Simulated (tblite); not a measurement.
**CH$_{4}$ClN$_{3}$Si: geometry relaxation (part 1 of 3)**

The run: geometry relaxation of CH$_{4}$ClN$_{3}$Si. Method and program: GFN2-xTB, R-SCC (tblite 0.8.0).

The geometry comes from this level: PBE0-D4/def2-TZVP.

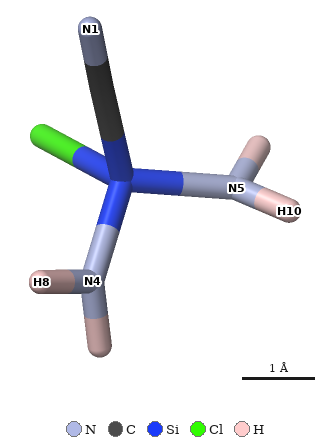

Fig. 1: The structure as given in the input (stick view, seen at a tilt; atoms are numbered from 1 in the order of the input). Bond lengths as drawn: Cl–Si 2.05 Å, C–N 1.15 Å, C–Si 1.86 Å, H–N 1.01 Å and N–Si 1.68 to 1.69 Å.

## Summary

```csv
quantity,value
outcome,converged
total energy,−19.245550 hartree
basis functions,38
largest force,0.001 eV/Å
HOMO,−11.01 eV
LUMO,−6.63 eV
dipole moment,3.88 D
hardware,"1 thread of Intel Xeon @ 2.50GHz (Skylake/Cascade Lake), 189 GiB of memory available, shared host"
wall time,3.6 s
peak memory,0.081 GiB
```

## Input file (script.py)
```python
# GFN2-xTB geometry optimisation
import json
import numpy as np
from tblite.interface import Calculator
from tblite.interface import symbols_to_numbers
from scipy.optimize import minimize

symbols = list(map(str, np.loadtxt("start.xyz", skiprows=2, usecols=0, dtype=str, ndmin=1)))
numbers = np.array(symbols_to_numbers(symbols))
positions = np.loadtxt("start.xyz", skiprows=2, usecols=(1, 2, 3), ndmin=2) / 0.529177210903

calc = Calculator("GFN2-xTB", numbers, positions, charge=0, uhf=0)
calc.set("verbosity", 0)
calc.set("accuracy", 0.01)
last, frames, energies, grads = [None], [], [], []

def fun(x):
    calc.update(x.reshape(-1, 3))
    last[0] = calc.singlepoint(last[0])
    return float(last[0].get('energy')), last[0].get('gradient').ravel()

def show(x):
    e, g = fun(x)
    frames.append(x.reshape(-1, 3).tolist())
    energies.append(e)
    grads.append(g.reshape(-1, 3).tolist())
    print(f"{len(energies) - 1:4d} {e:16.9f} {np.abs(g).max():12.3e} {np.linalg.norm(g):12.3e}")

print("step      energy/Eh       max grad     grad norm")
show(positions.ravel())
opt = minimize(fun, positions.ravel(), jac=True, method="BFGS", callback=show, options={"gtol": 3e-05, "maxiter": 500})
print("converged:", opt.success, "-", opt.message)
fun(opt.x)
wfn = last[0]
final = opt.x.reshape(-1, 3)
print("final geometry (angstrom)")
for s, p in zip(symbols, final * 0.529177210903):
    print(f"{s:<2} {p[0]:12.6f} {p[1]:12.6f} {p[2]:12.6f}")
print(f"E(total): {wfn.get('energy'):.8f} Eh")
eps = np.atleast_2d(wfn.get("orbital-energies")) * 27.211386
occ = np.atleast_2d(wfn.get("orbital-occupations"))
filled = occ.sum(axis=0) if eps.shape[0] == 1 else occ[0]
homo = np.nonzero(filled > 0.5)[0].max()
print("  MO   occupation   energy/eV")
for i in range(max(0, homo - 4), min(eps.shape[1], homo + 5)):
    print(f"{i + 1:4d} {filled[i]:10.4f} {eps[0, i]:12.4f}")
mu = wfn.get("dipole") * 2.541746
print(f"dipole: {np.linalg.norm(mu):.4f} D, components " + " ".join(f"{c:.4f}" for c in mu))
q = wfn.get("charges")
print("Charges:", " ".join(f"{s}{i + 1}={c:+.4f}" for i, (s, c) in enumerate(zip(symbols, q))))
out = {k: np.asarray(wfn.get(k)).tolist() for k in ("energy", "gradient", "charges", "dipole", "orbital-energies", "orbital-occupations")}
out.update(symbols=symbols, positions=(positions * 0.529177210903).tolist(), final=final.tolist(), frames=frames, step_energies=energies, grads=grads, success=bool(opt.success))
json.dump(out, open("results.json", "w"))
```

## File start.xyz
```
10
start geometry
N      1.198600    -1.733800     2.107600
C      0.627800    -1.041000     1.386000
Si    -0.254000     0.085300     0.202300
N     -0.529600    -0.896200    -1.139300
N      0.585300     1.471900    -0.259700
Cl    -1.874400     0.750400     1.265700
H     -0.957700    -0.529300    -1.973600
H     -0.666800    -1.888500    -1.038800
H      0.542200     2.316900     0.284000
H      1.411800     1.413200    -0.831300
```

Launch command:
```bash
python script.py
```

## The program's output
```
step      energy/Eh       max grad     grad norm
   0    -19.243960779    1.871e-02    4.509e-02
   1    -19.244313267    2.600e-02    5.674e-02
   2    -19.244825164    1.233e-02    2.614e-02
   3    -19.245085950    2.719e-03    7.691e-03
   4    -19.245164329    4.033e-03    8.427e-03
   5    -19.245246781    2.903e-03    7.630e-03
   6    -19.245303041    2.837e-03    5.596e-03
   7    -19.245348432    2.497e-03    4.165e-03
   8    -19.245368501    1.351e-03    3.196e-03
   9    -19.245378727    1.038e-03    2.347e-03
  10    -19.245387616    1.084e-03    2.405e-03
  11    -19.245400052    1.372e-03    3.251e-03
  12    -19.245415473    1.701e-03    3.726e-03
  13    -19.245430640    1.408e-03    3.096e-03
  14    -19.245440971    9.749e-04    2.035e-03
  15    -19.245446821    1.015e-03    1.666e-03
  16    -19.245450778    8.839e-04    1.674e-03
  17    -19.245455360    9.877e-04    1.746e-03
  18    -19.245461263    1.234e-03    1.846e-03
  19    -19.245467017    9.604e-04    1.758e-03
  20    -19.245471093    5.434e-04    1.456e-03
  21    -19.245474018    4.221e-04    1.249e-03
  22    -19.245476800    5.514e-04    1.263e-03
  23    -19.245479550    6.200e-04    1.300e-03
  24    -19.245481934    4.904e-04    1.195e-03
  25    -19.245484132    4.511e-04    1.170e-03
  26    -19.245487087    6.832e-04    1.465e-03
  27    -19.245491665    8.256e-04    1.948e-03
  28    -19.245497534    8.647e-04    2.077e-03
  29    -19.245501385    6.652e-04    1.398e-03
  30    -19.245503071    3.134e-04    7.622e-04
  31    -19.245503980    4.149e-04    8.238e-04
  32    -19.245505454    5.249e-04    1.230e-03
  33    -19.245507926    6.213e-04    1.675e-03
  34    -19.245511933    7.393e-04    1.954e-03
  35    -19.245517299    6.712e-04    1.709e-03
  36    -19.245520022    4.344e-04    1.171e-03
  37    -19.245522190    5.120e-04    9.322e-04
  38    -19.245523779    5.774e-04    1.126e-03
  39    -19.245526310    6.009e-04    1.427e-03
  40    -19.245530069    5.587e-04    1.589e-03
  41    -19.245533373    4.265e-04    1.274e-03
  42    -19.245535231    2.842e-04    8.297e-04
  43    -19.245536321    2.360e-04    7.326e-04
  44    -19.245537224    2.673e-04    7.741e-04
  45    -19.245538179    2.727e-04    6.766e-04
  46    -19.245538763    1.733e-04    4.150e-04
  47    -19.245538998    1.314e-04    3.014e-04
  48    -19.245539156    1.140e-04    3.413e-04
  49    -19.245539425    1.608e-04    4.452e-04
  50    -19.245539894    2.011e-04    5.757e-04
  51    -19.245540707    2.375e-04    7.095e-04
  52    -19.245542013    2.748e-04    8.039e-04
  53    -19.245543511    2.943e-04    7.518e-04
  54    -19.245544250    2.821e-04    6.063e-04
  55    -19.245545005    2.107e-04    4.909e-04
  56    -19.245545441    2.929e-04    5.320e-04
  57    -19.245546094    3.977e-04    6.265e-04
  58    -19.245547038    3.793e-04    6.214e-04
  59    -19.245548030    3.191e-04    5.345e-04
  60    -19.245548556    1.168e-04    2.876e-04
  61    -19.245548742    8.856e-05    2.349e-04
  62    -19.245548817    7.592e-05    2.213e-04
  63    -19.245548900    7.679e-05    2.145e-04
  64    -19.245549041    1.049e-04    2.446e-04
  65    -19.245549271    1.306e-04    3.003e-04
  66    -19.245549582    1.384e-04    3.597e-04
  67    -19.245549742    1.221e-04    2.831e-04
  68    -19.245549837    7.142e-05    1.506e-04
  69    -19.245549867    6.979e-05    1.242e-04
  70    -19.245549901    6.444e-05    1.513e-04
  71    -19.245549956    7.537e-05    2.001e-04
  72    -19.245550042    8.454e-05    2.311e-04
  73    -19.245550129    6.679e-05    1.808e-04
  74    -19.245550160    3.497e-05    8.583e-05
  75    -19.245550168    1.987e-05    4.321e-05
converged: True - Optimization terminated successfully.
final geometry (angstrom)
N      1.254585    -1.697349     2.144823
C      0.666797    -1.040539     1.415015
Si    -0.273431     0.073448     0.235157
N     -0.499864    -0.904649    -1.154007
N      0.552840     1.479876    -0.287690
Cl    -1.916015     0.700818     1.246226
H     -0.871764    -0.492456    -1.993628
H     -0.807379    -1.858162    -1.058277
H      0.591679     2.295933     0.299520
H      1.385752     1.391980    -0.844238
E(total): -19.24555017 Eh
  MO   occupation   energy/eV
  13     2.0000     -11.9951
  14     2.0000     -11.7925
  15     2.0000     -11.5344
  16     2.0000     -11.1417
  17     2.0000     -11.0127
  18     0.0000      -6.6270
  19     0.0000      -6.5341
  20     0.0000      -3.6861
  21     0.0000      -3.0230
dipole: 3.8753 D, components -0.1523 1.6839 -3.4870
Charges: N1=-0.1968 C2=+0.0154 Si3=+0.5471 N4=-0.3905 N5=-0.3814 Cl6=-0.2635 H7=+0.1678 H8=+0.1656 H9=+0.1687 H10=+0.1675
```

## Trajectory as extended XYZ (Å, eV, eV/Å), 46 of the 76 frames kept, from step=0 to step=75
```
10
Properties=species:S:1:pos:R:3:forces:R:3 step=0 energy=-523.65485
N     1.1986   -1.7338    2.1076   -0.4545   0.5448  -0.5322
C     0.6278   -1.0410    1.3860    0.7097  -0.8206   0.7745
Si   -0.2540    0.0853    0.2023   -0.6412   0.1167   0.9620
N    -0.5296   -0.8962   -1.1393   -0.0972  -0.4521  -0.7191
N     0.5853    1.4719   -0.2597    0.4113   0.6162  -0.3256
Cl   -1.8744    0.7504    1.2657    0.1037  -0.0482  -0.1367
H    -0.9577   -0.5293   -1.9736   -0.0009  -0.0934   0.0318
H    -0.6668   -1.8885   -1.0388   -0.0522   0.0628  -0.0774
H     0.5422    2.3169    0.2840    0.0692  -0.0071  -0.0492
H     1.4118    1.4132   -0.8313   -0.0478   0.0810   0.0719
10
Properties=species:S:1:pos:R:3:forces:R:3 step=2 energy=-523.67837
N     1.1963   -1.7310    2.1053    0.4822  -0.5868   0.6338
C     0.6338   -1.0476    1.3917   -0.3125   0.4149  -0.4861
Si   -0.2628    0.0867    0.2156   -0.2298   0.0409   0.1991
N    -0.5304   -0.9019   -1.1484    0.1773   0.0813   0.0657
N     0.5902    1.4799   -0.2641   -0.1557  -0.0082  -0.0737
Cl   -1.8731    0.7498    1.2638   -0.0225   0.0027  -0.0495
H    -0.9580   -0.5306   -1.9737   -0.1157  -0.0243  -0.1670
H    -0.6677   -1.8881   -1.0400   -0.0990  -0.1426  -0.0859
H     0.5434    2.3172    0.2834    0.1012   0.1547   0.0265
H     1.4117    1.4144   -0.8306    0.1745   0.0675  -0.0630
10
Properties=species:S:1:pos:R:3:forces:R:3 step=3 energy=-523.68547
N     1.1991   -1.7346    2.1093    0.0299  -0.0322   0.0498
C     0.6339   -1.0472    1.3904    0.1357  -0.1398   0.1070
Si   -0.2672    0.0878    0.2193   -0.1312   0.0409   0.0606
N    -0.5280   -0.9013   -1.1485    0.1032   0.0381   0.0069
N     0.5885    1.4806   -0.2656   -0.0941   0.0171  -0.0706
Cl   -1.8733    0.7498    1.2629   -0.0757   0.0232  -0.0130
H    -0.9597   -0.5311   -1.9760   -0.0553  -0.0597  -0.0493
H    -0.6692   -1.8900   -1.0414   -0.0777  -0.0252  -0.0845
H     0.5449    2.3194    0.2837    0.1011   0.0804  -0.0169
H     1.4141    1.4155   -0.8313    0.0642   0.0572   0.0100
10
Properties=species:S:1:pos:R:3:forces:R:3 step=5 energy=-523.68984
N     1.2030   -1.7390    2.1149   -0.0602   0.0856  -0.0839
C     0.6387   -1.0516    1.3929    0.1308  -0.1493   0.1481
Si   -0.2746    0.0896    0.2251    0.0950  -0.0303  -0.0651
N    -0.5229   -0.9005   -1.1497    0.0234   0.0038  -0.0125
N     0.5845    1.4830   -0.2698   -0.0532   0.0218  -0.0305
Cl   -1.8771    0.7509    1.2619   -0.1243   0.0395   0.0241
H    -0.9625   -0.5343   -1.9785    0.0050  -0.0600   0.0591
H    -0.6734   -1.8911   -1.0459   -0.0441   0.0833  -0.0564
H     0.5503    2.3234    0.2827    0.0805  -0.0149  -0.0571
H     1.4172    1.4185   -0.8306   -0.0528   0.0205   0.0742
10
Properties=species:S:1:pos:R:3:forces:R:3 step=7 energy=-523.69261
N     1.2067   -1.7427    2.1196    0.0283  -0.0183   0.0190
C     0.6444   -1.0571    1.3966   -0.0435   0.0562  -0.0436
Si   -0.2756    0.0892    0.2272    0.1284  -0.0487  -0.0004
N    -0.5177   -0.8995   -1.1510    0.0025  -0.0103  -0.0164
N     0.5787    1.4857   -0.2745   -0.0264   0.0205  -0.0132
Cl   -1.8854    0.7533    1.2620   -0.0446   0.0012  -0.0170
H    -0.9647   -0.5391   -1.9780    0.0092   0.0077   0.0490
H    -0.6786   -1.8885   -1.0517   -0.0216   0.0475  -0.0021
H     0.5580    2.3259    0.2794    0.0288  -0.0295  -0.0257
H     1.4174    1.4216   -0.8269   -0.0610  -0.0262   0.0505
10
Properties=species:S:1:pos:R:3:forces:R:3 step=8 energy=-523.69316
N     1.2075   -1.7433    2.1204    0.0334  -0.0252   0.0263
C     0.6453   -1.0578    1.3973   -0.0488   0.0648  -0.0507
Si   -0.2736    0.0884    0.2272    0.0695  -0.0280   0.0305
N    -0.5165   -0.8993   -1.1513    0.0155  -0.0031  -0.0059
N     0.5769    1.4864   -0.2756   -0.0289   0.0135  -0.0143
Cl   -1.8880    0.7539    1.2618    0.0006  -0.0190  -0.0417
H    -0.9650   -0.5400   -1.9770   -0.0024   0.0346   0.0223
H    -0.6801   -1.8872   -1.0530   -0.0207   0.0084   0.0126
H     0.5601    2.3259    0.2783    0.0118  -0.0096  -0.0003
H     1.4164    1.4219   -0.8252   -0.0300  -0.0364   0.0211
10
Properties=species:S:1:pos:R:3:forces:R:3 step=10 energy=-523.69368
N     1.2082   -1.7432    2.1204    0.0016   0.0113  -0.0107
C     0.6454   -1.0574    1.3975    0.0163  -0.0077   0.0231
Si   -0.2697    0.0869    0.2279   -0.0304   0.0117   0.0163
N    -0.5150   -0.8991   -1.1515    0.0279   0.0050   0.0068
N     0.5744    1.4872   -0.2769   -0.0271   0.0073  -0.0178
Cl   -1.8896    0.7534    1.2599    0.0331  -0.0340  -0.0557
H    -0.9653   -0.5391   -1.9754   -0.0082   0.0471   0.0084
H    -0.6819   -1.8860   -1.0533   -0.0210  -0.0157   0.0173
H     0.5620    2.3256    0.2777   -0.0009   0.0118   0.0230
H     1.4147    1.4204   -0.8234    0.0086  -0.0369  -0.0106
10
Properties=species:S:1:pos:R:3:forces:R:3 step=12 energy=-523.69443
N     1.2102   -1.7431    2.1207   -0.0150   0.0297  -0.0272
C     0.6462   -1.0567    1.3988    0.0714  -0.0645   0.0800
Si   -0.2657    0.0853    0.2303   -0.0874   0.0407  -0.0566
N    -0.5107   -0.8988   -1.1518    0.0143   0.0002   0.0063
N     0.5687    1.4895   -0.2804    0.0032   0.0049  -0.0132
Cl   -1.8901    0.7504    1.2529    0.0112  -0.0279  -0.0308
H    -0.9662   -0.5344   -1.9720    0.0085   0.0328   0.0305
H    -0.6864   -1.8847   -1.0527   -0.0142   0.0080   0.0113
H     0.5650    2.3258    0.2781   -0.0097  -0.0003   0.0218
H     1.4123    1.4156   -0.8210    0.0178  -0.0236  -0.0219
10
Properties=species:S:1:pos:R:3:forces:R:3 step=13 energy=-523.69485
N     1.2118   -1.7433    2.1212   -0.0030   0.0151  -0.0100
C     0.6474   -1.0566    1.4002    0.0585  -0.0445   0.0579
Si   -0.2649    0.0851    0.2311   -0.0667   0.0341  -0.0724
N    -0.5077   -0.8987   -1.1520    0.0018  -0.0050  -0.0003
N     0.5652    1.4912   -0.2829    0.0233   0.0015  -0.0071
Cl   -1.8903    0.7479    1.2480   -0.0205  -0.0164  -0.0058
H    -0.9667   -0.5310   -1.9693    0.0176   0.0209   0.0381
H    -0.6896   -1.8839   -1.0522   -0.0097   0.0233   0.0070
H     0.5669    2.3260    0.2787   -0.0116  -0.0169   0.0116
H     1.4111    1.4122   -0.8199    0.0101  -0.0122  -0.0191
10
Properties=species:S:1:pos:R:3:forces:R:3 step=15 energy=-523.69529
N     1.2140   -1.7439    2.1222    0.0175  -0.0079   0.0168
C     0.6496   -1.0568    1.4022    0.0010   0.0252  -0.0168
Si   -0.2659    0.0857    0.2301    0.0081  -0.0015  -0.0104
N    -0.5048   -0.8988   -1.1523    0.0004  -0.0037  -0.0069
N     0.5627    1.4927   -0.2856    0.0265  -0.0114  -0.0002
Cl   -1.8915    0.7451    1.2432   -0.0522  -0.0032   0.0159
H    -0.9666   -0.5269   -1.9657    0.0111   0.0138   0.0124
H    -0.6930   -1.8824   -1.0514   -0.0107   0.0127   0.0034
H     0.5682    2.3255    0.2797   -0.0065  -0.0262  -0.0001
H     1.4104    1.4086   -0.8195    0.0048   0.0024  -0.0143
10
Properties=species:S:1:pos:R:3:forces:R:3 step=17 energy=-523.69552
N     1.2153   -1.7439    2.1229    0.0038   0.0115  -0.0018
C     0.6512   -1.0562    1.4029   -0.0085   0.0300  -0.0226
Si   -0.2664    0.0861    0.2288    0.0201  -0.0146   0.0508
N    -0.5034   -0.8989   -1.1526    0.0109   0.0060   0.0001
N     0.5632    1.4925   -0.2866    0.0086  -0.0220   0.0025
Cl   -1.8947    0.7436    1.2420   -0.0299  -0.0093   0.0032
H    -0.9659   -0.5244   -1.9636   -0.0023   0.0139  -0.0184
H    -0.6950   -1.8812   -1.0508   -0.0161  -0.0099   0.0012
H     0.5683    2.3239    0.2802    0.0012  -0.0133   0.0005
H     1.4106    1.4073   -0.8204    0.0121   0.0077  -0.0154
```
